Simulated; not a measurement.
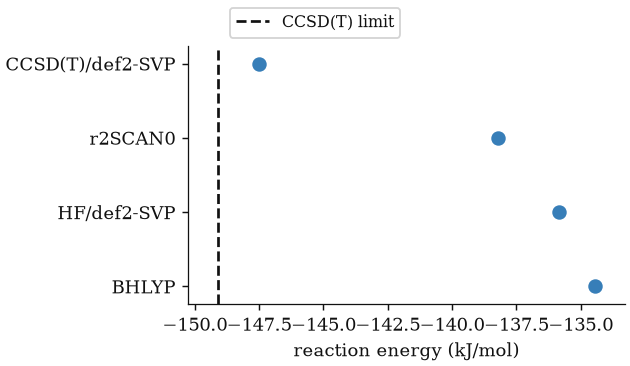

Electronic reaction energy of CH₆FGaSn (F[CH2][GaH][SnH3]) + CH₅FSn (F[CH2][SnH3]) → CH₈Sn₂ ([SnH3][CH2][SnH3]) + CH₃F₂Ga (F[CH2][GaH][F]) (SMILES in brackets) at several levels (functionals in def2-TZVPP unless a basis is named), isolated molecules at PBE0-D4 triple-zeta geometries, minima by their frequencies, no zero-point or thermal terms. The line is frozen-core CCSD(T) at the basis limit (MP2 extrapolated from triple and quadruple zeta, plus CCSD(T) less MP2 in a smaller set). The distance of CCSD(T)/def2-SVP and HF/def2-SVP to the limit includes basis error. Core potentials past Kr.

**Which level comes closest to the line (CCSD(T) limit), and which misses most?**

Closest CCSD(T)/def2-SVP (−147.5 kJ/mol), against −149.1 kJ/mol; farthest BHLYP (−134.5 kJ/mol).

**Give the values.**

| level | kJ/mol | less CCSD(T) limit |
| --- | --- | --- |
| CCSD(T)/def2-SVP | −147.5 | 1.6 |
| r2SCAN0 | −138.2 | 10.9 |
| HF/def2-SVP | −135.9 | 13.2 |
| BHLYP | −134.5 | 14.6 |
| CCSD(T) limit | −149.1 | 0.0 |

Caveats: no scalar relativity up to krypton; outer-core shells are correlated without core-valence functions, which makes the correlated values less sure; spin-orbit coupling is left out, and with Sn it can shift these values; one conformer of each flexible molecule.
